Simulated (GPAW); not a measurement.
# Charge redistribution in BN

BN (space group P6₃mc, No. 186), a = 2.554 Å and c = 4.223 Å. The map shows the electron density less that of free, spherical, neutral atoms set at the same places, in a plane through a N atom and its nearest B neighbour. It comes from a density by PBE in GPAW (a 550 eV cutoff and 8 × 8 × 5 k-points). The geometry is the one relaxed with PBE. Red marks more electrons than in the free atoms, blue fewer; grey discs hide the 0.60 Å about each nucleus in or near the plane.

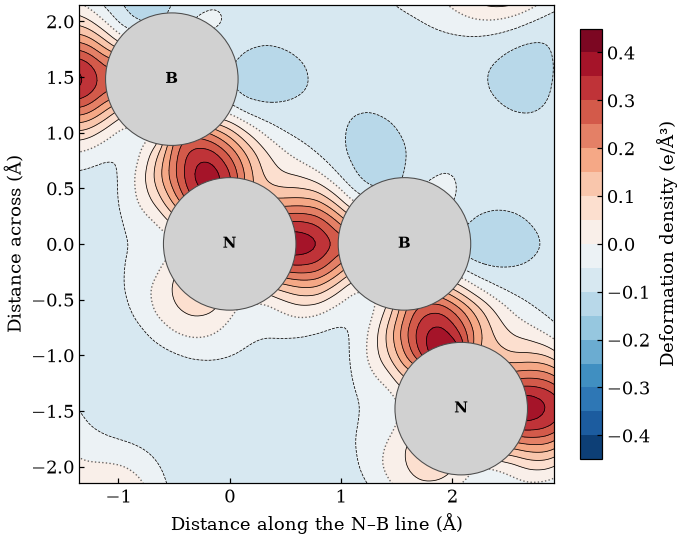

N and B are 1.57 Å apart. Halfway between them the deformation density is 0.376 e/Å³. Such a ridge between two nuclei is what a covalent bond looks like: electrons are shared there. Counted over the region closer to an atom than to any other, the charges are N −0.17 e and B +0.17 e (positive where electrons were lost).

Unless a measurement is named, the values are calculated.

The run (GPAW, SCF and density, PBE, BN, 4 atoms, k-mesh 8×8×5, cutoff 550 eV) took 9.6 s on 4 MPI ranks of Arm Neoverse N1, shared host.
